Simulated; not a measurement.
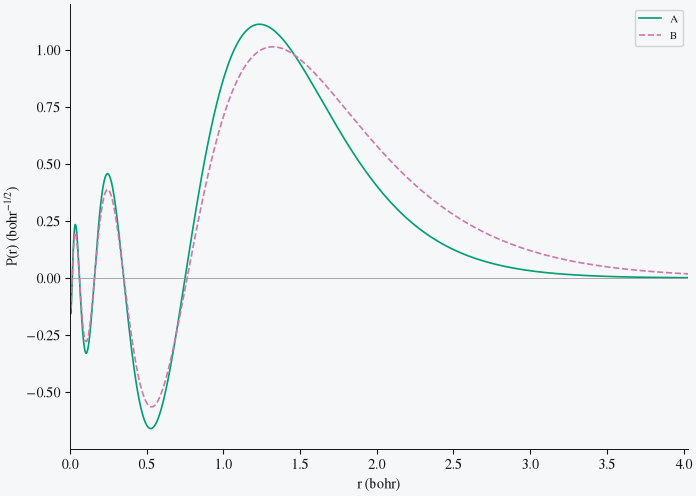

Two charge states of neptunium were computed: Np²⁺ in [Xe] 4f14 5d10 5f5 6s2 6p5 7s1 (high spin); Np¹²⁺ in [Xe] 4f14 5d10 6s1 6p2 (high spin). The calculation used the in-house radial solver at this level: scalar-relativistic Kohn-Sham, PBE, spin-polarised, spherical densities, finite nucleus.

The plot shows P(r) = r R(r) of the 6s up orbital in both runs (large components where relativistic).

> Which curve belongs to which run?

A is Np¹²⁺ in [Xe] 4f14 5d10 6s1 6p2 (high spin) (⟨r⟩ = 1.27 bohr, eigenvalue −215.8 eV); B is Np²⁺ in [Xe] 4f14 5d10 5f5 6s2 6p5 7s1 (high spin) (⟨r⟩ = 1.44 bohr, eigenvalue −65.3 eV). Fewer electrons screen less, so the orbital shrinks.

Of two timed runs behind this, the shorter took 0.37 s of wall time and the longer 0.44 s, on one thread (processor not recorded).
